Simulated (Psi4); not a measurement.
**Property calculation of C$_{7}$H$_{8}$OSi**

System: C$_{7}$H$_{8}$OSi, SMILES C1=C[C@H]2C=C[Si@H](C=C2)O1.
Method: B3LYP/cc-pVDZ, RKS (Psi4 1.11).

The geometry comes from this level: GFN2-xTB.

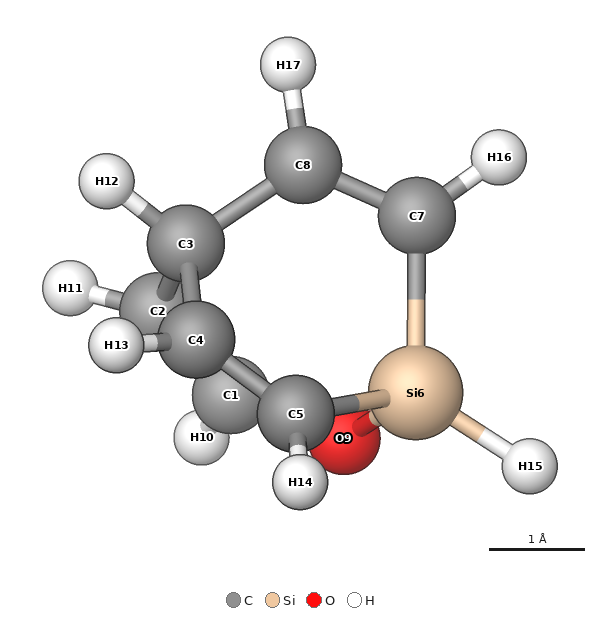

The structure (ball-and-stick view, seen at a tilt; atoms are numbered from 1 in the order of the input). Bond lengths as drawn: C–C 1.33 to 1.52 Å, C–H 1.08 to 1.09 Å, C–O 1.35 Å, C–Si 1.88 Å, H–Si 1.45 Å and O–Si 1.65 Å.

The input (calc.py):
```python
import psi4

psi4.set_memory(3300000000)
psi4.set_num_threads(1)
psi4.core.set_output_file('psi4.out', False)

mol = psi4.geometry("""
0 1
C     -0.712480    -1.787710     0.000000
C     -1.463190    -0.692980     0.000000
C     -0.974110     0.746540     0.000000
C     -0.182880     0.993460     1.262520
C      1.043590     0.513140     1.431360
Si     1.636060    -0.553320     0.000000
C      1.043590     0.513140    -1.431360
C     -0.182880     0.993460    -1.262520
O      0.632490    -1.869280     0.000000
H     -1.174010    -2.769640     0.000000
H     -2.533590    -0.830010     0.000000
H     -1.852770     1.397450     0.000000
H     -0.688340     1.569390     2.028920
H      1.581610     0.700160     2.348370
H      2.933610    -1.193370     0.000000
H      1.581610     0.700160    -2.348370
H     -0.688340     1.569390    -2.028920
units angstrom
symmetry c1
""")

options = {'basis': 'cc-pVDZ', 'puream': True, 'scf_type': 'df', 'dft_radial_points': 99, 'dft_spherical_points': 590}
psi4.set_options(options)

e_tot, wfn = psi4.energy("B3LYP", return_wfn=True)
psi4.oeprop(wfn, "DIPOLE", "QUADRUPOLE", "MULLIKEN_CHARGES", "LOWDIN_CHARGES")
print(f'total energy {e_tot:.8f} hartree = {e_tot * 27.211386:.5f} eV')
```

Launch command:
```bash
python calc.py
```

The program's output:
```
=> Loading Basis Set <=

    Name: CC-PVDZ
    Role: ORBITAL
    Keyword: BASIS

         ---------------------------------------------------------
                                   SCF
                              RKS Reference
                        1 Threads,   3147 MiB Core
         ---------------------------------------------------------

  ==> Geometry <==

    Molecular point group: c1
    Full point group: Cs

    Geometry (in Angstrom), charge = 0, multiplicity = 1:

       Center              X                  Y                   Z               Mass
    ------------   -----------------  -----------------  -----------------  -----------------
         C           -0.991096494705    -1.575424871827    -0.000000000000    12.000000000000
         C           -1.741806494705    -0.480694871827    -0.000000000000    12.000000000000
         C           -1.252726494705     0.958825128173    -0.000000000000    12.000000000000
         C           -0.461496494705     1.205745128173     1.262520000000    12.000000000000
         C            0.764973505295     0.725425128173     1.431360000000    12.000000000000
         SI           1.357443505295    -0.341034871827    -0.000000000000    27.976926534650
         C            0.764973505295     0.725425128173    -1.431360000000    12.000000000000
         C           -0.461496494705     1.205745128173    -1.262520000000    12.000000000000
         O            0.353873505295    -1.656994871827    -0.000000000000    15.994914619570
         H           -1.452626494705    -2.557354871827    -0.000000000000     1.007825032230
         H           -2.812206494705    -0.617724871827    -0.000000000000     1.007825032230
         H           -2.131386494705     1.609735128173    -0.000000000000     1.007825032230
         H           -0.966956494705     1.781675128173     2.028920000000     1.007825032230
         H            1.302993505295     0.912445128173     2.348370000000     1.007825032230
         H            2.654993505295    -0.981084871827    -0.000000000000     1.007825032230
         H            1.302993505295     0.912445128173    -2.348370000000     1.007825032230
         H           -0.966956494705     1.781675128173    -2.028920000000     1.007825032230

  Running in c1 symmetry.

  Rotational constants: A =      0.06538  B =      0.06030  C =      0.05207 [cm^-1]
  Rotational constants: A =   1959.96794  B =   1807.73369  C =   1561.07985 [MHz]
  Nuclear repulsion =  520.892739533464123

  Charge       = 0
  Multiplicity = 1
  Electrons    = 72
  Nalpha       = 36
  Nbeta        = 36

  ==> Algorithm <==

  SCF Algorithm Type is DF.
  DIIS enabled.
  MOM disabled.
  Fractional occupation disabled.
  Guess Type is SAD.
  Energy threshold   = 1.00e-06
  Density threshold  = 1.00e-06
  Integral threshold = 1.00e-12

  ==> Primary Basis <==

  Basis Set: CC-PVDZ
    Blend: CC-PVDZ
    Number of shells: 80
    Number of basis functions: 170
    Number of Cartesian functions: 179
    Spherical Harmonics?: true
    Max angular momentum: 2

  ==> DFT Potential <==

   => LibXC <=

    Version 7.1.2

   => Composite Functional: B3LYP <=

    B3LYP Hyb-GGA Exchange-Correlation Functional

    Deriv               =              1
    GGA                 =           TRUE
    Meta                =          FALSE

    Exchange Hybrid     =           TRUE
    MP2 Hybrid          =          FALSE

   => Exchange Functionals <=

    0.0800   Slater exchange
    0.7200         Becke 88

   => Exact (HF) Exchange <=

    0.2000               HF

   => Correlation Functionals <=

    0.1900   Vosko, Wilk & Nusair (VWN5_RPA)
    0.8100   Lee, Yang & Parr

   => LibXC Density Thresholds  <==

    XC_HYB_GGA_XC_B3LYP:  1.00E-15

   => Molecular Quadrature <=

    Radial Scheme          =       TREUTLER
    Pruning Scheme         =           NONE
    Nuclear Scheme         =       TREUTLER

    Blocking Scheme        =         OCTREE
    BS radius alpha        =              1
    Pruning alpha          =              1
    Radial Points          =             99
    Spherical Points       =            590
    Total Points           =         913109
    Total Blocks           =           6193
    Max Points             =            256
    Max Functions          =            170
    Weights Tolerance      =       1.00E-15

   => Loading Basis Set <=

    Name: (CC-PVDZ AUX)
    Role: JKFIT
    Keyword: DF_BASIS_SCF

  ==> Integral Setup <==

  DFHelper Memory: AOs need 0.193 GiB; user supplied 0.193 GiB.
  SCF_SUBTYPE=INCORE selected. In-core MEM_DF algorithm will be used.
  Using in-core AOs.

  ==> MemDFJK: Density-Fitted J/K Matrices <==

    J tasked:                   Yes
    K tasked:                   Yes
    wK tasked:                   No
    Memory [MiB]:               197
    Algorithm:                 Core
    Schwarz Cutoff:           1E-12
    Mask sparsity (%):       0.7543
    Fitting Condition:        1E-10

   => Auxiliary Basis Set <=

  Basis Set: (CC-PVDZ AUX)
    Blend: CC-PVDZ-JKFIT
    Number of shells: 300
    Number of basis functions: 856
    Number of Cartesian functions: 978
    Spherical Harmonics?: true
    Max angular momentum: 3

  Cached 50.0% of DFT collocation blocks in 1.762 [GiB].

  Minimum eigenvalue in the overlap matrix is 1.2246554860E-03.
  Reciprocal condition number of the overlap matrix is 1.8905918487E-04.
    Using symmetric orthogonalization.

  ==> Pre-Iterations <==

  SCF Guess: Superposition of Atomic Densities via on-the-fly atomic UHF (no occupation information).

   -------------------------
    Irrep   Nso     Nmo
   -------------------------
     A        170     170
   -------------------------
    Total     170     170
   -------------------------

  ==> Iterations <==

                           Total Energy        Delta E     RMS |[F,P]|

   @DF-RKS iter SAD:  -635.95948335371008   -6.35959e+02   0.00000e+00
   @DF-RKS iter   1:  -635.69409682225228    2.65387e-01   5.92351e-03 DIIS/ADIIS
   @DF-RKS iter   2:  -635.33469078997257    3.59406e-01   7.72451e-03 DIIS/ADIIS
   @DF-RKS iter   3:  -636.25362728673360   -9.18936e-01   8.37553e-04 DIIS/ADIIS
   @DF-RKS iter   4:  -636.25740206260855   -3.77478e-03   6.73839e-04 DIIS/ADIIS
   @DF-RKS iter   5:  -636.26403278983742   -6.63073e-03   1.75253e-04 DIIS/ADIIS
   @DF-RKS iter   6:  -636.26445778691902   -4.24997e-04   5.31280e-05 DIIS
   @DF-RKS iter   7:  -636.26449493553207   -3.71486e-05   1.22330e-05 DIIS
   @DF-RKS iter   8:  -636.26449640626106   -1.47073e-06   4.52600e-06 DIIS
   @DF-RKS iter   9:  -636.26449668342559   -2.77165e-07   1.19229e-06 DIIS
   @DF-RKS iter  10:  -636.26449670558861   -2.21630e-08   3.47914e-07 DIIS
  Energy and wave function converged.

  ==> Post-Iterations <==

   Electrons on quadrature grid:
      Ntotal   =   71.9999979211 ; deviation = -2.079e-06

    Orbital Energies [Eh]
    ---------------------

    Doubly Occupied:

       1A    -66.159228     2A    -19.148082     3A    -10.234790
       4A    -10.202298     5A    -10.196115     6A    -10.196100
       7A    -10.177224     8A    -10.166452     9A    -10.166433
      10A     -5.303539    11A     -3.664157    12A     -3.661002
      13A     -3.660835    14A     -1.043046    15A     -0.841636
      16A     -0.756287    17A     -0.752970    18A     -0.679707
      19A     -0.619088    20A     -0.567771    21A     -0.528025
      22A     -0.512691    23A     -0.501139    24A     -0.461742
      25A     -0.445780    26A     -0.423419    27A     -0.411658
      28A     -0.403060    29A     -0.379433    30A     -0.368335
      31A     -0.345664    32A     -0.313775    33A     -0.301922
      34A     -0.269088    35A     -0.258206    36A     -0.216957

    Virtual:

      37A     -0.032074    38A      0.012882    39A      0.035662
      40A      0.039796    41A      0.080928    42A      0.087437
      43A      0.091854    44A      0.096194    45A      0.114203
      46A      0.123301    47A      0.153408    48A      0.159130
      49A      0.160110    50A      0.180297    51A      0.205239
      52A      0.246001    53A      0.272568    54A      0.300781
      55A      0.318390    56A      0.329764    57A      0.332226
      58A      0.352234    59A      0.366207    60A      0.389956
      61A      0.390985    62A      0.400417    63A      0.410991
      64A      0.454145    65A      0.459168    66A      0.470438
      67A      0.488646    68A      0.515415    69A      0.519578
      70A      0.536591    71A      0.543643    72A      0.565671
      73A      0.568620    74A      0.599531    75A      0.600129
      76A      0.604765    77A      0.609148    78A      0.634656
      79A      0.639415    80A      0.655594    81A      0.661591
      82A      0.670784    83A      0.683574    84A      0.714108
      85A      0.730361    86A      0.746923    87A      0.768175
      88A      0.782287    89A      0.787432    90A      0.799607
      91A      0.831610    92A      0.847143    93A      0.911715
      94A      0.987493    95A      0.992532    96A      1.008688
      97A      1.014847    98A      1.049021    99A      1.049766
     100A      1.062647   101A      1.068931   102A      1.096999
     103A      1.141044   104A      1.162773   105A      1.195296
     106A      1.202424   107A      1.260673   108A      1.263837
     109A      1.275671   110A      1.348429   111A      1.370068
     112A      1.388619   113A      1.410279   114A      1.459131
     115A      1.478585   116A      1.485438   117A      1.492731
     118A      1.497793   119A      1.520603   120A      1.525947
     121A      1.557594   122A      1.561208   123A      1.596734
     124A      1.611871   125A      1.641790   126A      1.652648
     127A      1.660997   128A      1.676655   129A      1.700894
     130A      1.716545   131A      1.745472   132A      1.772160
     133A      1.778268   134A      1.791332   135A      1.793141
     136A      1.814691   137A      1.853755   138A      1.857631
     139A      1.890424   140A      1.955846   141A      1.967979
     142A      1.974647   143A      1.991926   144A      2.019260
     145A      2.032276   146A      2.032529   147A      2.051889
     148A      2.075317   149A      2.112472   150A      2.124153
     151A      2.143628   152A      2.212035   153A      2.277994
     154A      2.328369   155A      2.371458   156A      2.444738
     157A      2.459809   158A      2.490084   159A      2.539582
     160A      2.555707   161A      2.557668   162A      2.610983
     163A      2.736553   164A      2.742364   165A      2.808586
     166A      2.939192   167A      3.007266   168A      3.115543
     169A      3.260247   170A      3.380705

    Final Occupation by Irrep:
              A
    DOCC [    36 ]
    NA   [    36 ]
    NB   [    36 ]

  @DF-RKS Final Energy:  -636.26449670558861

   => Energetics <=

    Nuclear Repulsion Energy =            520.8927395334641233
    One-Electron Energy =               -1904.7109392452459815
    Two-Electron Energy =                 804.6487929223562787
    DFT Exchange-Correlation Energy =     -57.0950899161631540
    Empirical Dispersion Energy =           0.0000000000000000
    VV10 Nonlocal Energy =                  0.0000000000000000
    Total Energy =                       -636.2644967055886127

Computation Completed

Properties will be evaluated at   0.000000,   0.000000,   0.000000 [a0]

Properties computed using the SCF density matrix

 Multipole Moments:

 ------------------------------------------------------------------------------------
     Multipole            Electronic (a.u.)      Nuclear  (a.u.)        Total (a.u.)
 ------------------------------------------------------------------------------------

 L = 1.  Multiply by 2.5417464519 to convert [e a0] to [Debye]
 Dipole X            :          2.6435881           -2.8459419           -0.2023538
 Dipole Y            :         -2.2337812            2.6487143            0.4149330
 Dipole Z            :         -0.0000000            0.0000000           -0.0000000
 Magnitude           :                                                    0.4616454

 ------------------------------------------------------------------------------------

	total time  =         44 seconds =       0.73 minutes

Properties will be evaluated at   0.000000,   0.000000,   0.000000 [a0]
OEProp: No title given, name of density matrix used for the following properties is 'SCF density'

 Multipole Moments:

 ------------------------------------------------------------------------------------
     Multipole            Electronic (a.u.)      Nuclear  (a.u.)        Total (a.u.)
 ------------------------------------------------------------------------------------

 L = 1.  Multiply by 2.5417464519 to convert [e a0] to [Debye]
 Dipole X            :          2.6435881           -2.8459419           -0.2023538
 Dipole Y            :         -2.2337812            2.6487143            0.4149330
 Dipole Z            :         -0.0000000            0.0000000           -0.0000000
 Magnitude           :                                                    0.4616454

 L = 2.  Multiply by 1.3450342976 to convert [e a0^2] to [Debye ang]
 Quadrupole XX       :       -386.6741887          345.5571245          -41.1170642
 Quadrupole XY       :         19.7183352          -20.1997998           -0.4814646
 Quadrupole XZ       :          0.0000000            0.0000000            0.0000000
 Quadrupole YY       :       -357.9723047          312.9595721          -45.0127327
 Quadrupole YZ       :         -0.0000000            0.0000000           -0.0000000
 Quadrupole ZZ       :       -268.8301963          224.8902875          -43.9399087
 Traceless XX        :        -48.8486255           51.0881298            2.2395043
 Traceless YY        :        -20.1467415           18.4905774           -1.6561641
 Traceless ZZ        :         68.9953670          -69.5787072           -0.5833402

 ------------------------------------------------------------------------------------
  Mulliken Charges: (a.u.)
   Center  Symbol    Alpha    Beta     Spin     Total
       1     C     2.90787  2.90787  0.00000  0.18426
       2     C     3.02318  3.02318  0.00000 -0.04637
       3     C     3.02389  3.02389  0.00000 -0.04778
       4     C     2.96936  2.96936  0.00000  0.06128
       5     C     3.05946  3.05946  0.00000 -0.11892
       6    SI     6.68738  6.68738  0.00000  0.62524
       7     C     3.05946  3.05946  0.00000 -0.11892
       8     C     2.96936  2.96936  0.00000  0.06128
       9     O     4.17274  4.17274  0.00000 -0.34548
      10     H     0.50785  0.50785  0.00000 -0.01570
      11     H     0.51246  0.51246  0.00000 -0.02492
      12     H     0.51538  0.51538  0.00000 -0.03075
      13     H     0.51251  0.51251  0.00000 -0.02502
      14     H     0.51315  0.51315  0.00000 -0.02629
      15     H     0.54031  0.54031  0.00000 -0.08061
      16     H     0.51315  0.51315  0.00000 -0.02629
      17     H     0.51251  0.51251  0.00000 -0.02502

   Total alpha = 36.00000, Total beta = 36.00000, Total charge =  0.00000

  Lowdin Charges: (a.u.)
   Center  Symbol    Alpha    Beta     Spin     Total
       1     C     3.02095  3.02095  0.00000 -0.04190
       2     C     3.03987  3.03987  0.00000 -0.07973
       3     C     3.02638  3.02638  0.00000 -0.05275
       4     C     2.99723  2.99723  0.00000  0.00554
       5     C     3.07664  3.07664  0.00000 -0.15327
       6    SI     6.79308  6.79308  0.00000  0.41384
       7     C     3.07664  3.07664  0.00000 -0.15327
       8     C     2.99723  2.99723  0.00000  0.00554
       9     O     4.01066  4.01066  0.00000 -0.02132
      10     H     0.48844  0.48844  0.00000  0.02313
      11     H     0.48733  0.48733  0.00000  0.02535
      12     H     0.48207  0.48207  0.00000  0.03585
      13     H     0.49009  0.49009  0.00000  0.01981
      14     H     0.49186  0.49186  0.00000  0.01629
      15     H     0.53960  0.53960  0.00000 -0.07921
      16     H     0.49186  0.49186  0.00000  0.01629
      17     H     0.49009  0.49009  0.00000  0.01981

  Total alpha = 36.00000, Total beta = 36.00000, Total charge =  0.00000
```

Standard output:
```
total energy -636.26449671 hartree = -17313.63882 eV
```

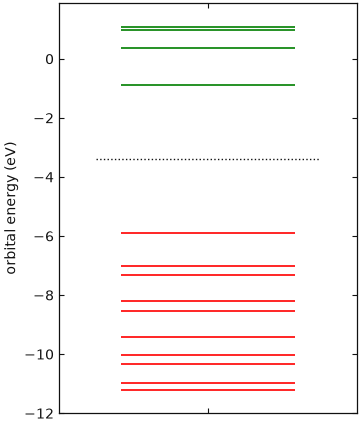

Orbital energies near the frontier; the dotted line parts filled from empty levels, and levels within 0.02 eV of each other stand side by side. Highest filled −5.90 eV, lowest empty −0.87 eV, 5.03 eV apart.

Results in brief:

```tsv
quantity	value
outcome	converged
total energy	−636.264497 hartree
basis functions	170
HOMO	−5.90 eV
LUMO	−0.87 eV
dipole moment	1.17 D
hardware	1 thread of Intel Xeon (Granite Rapids), 192 GiB of memory available, shared host
wall time	46 s
peak memory	2.3 GiB
```
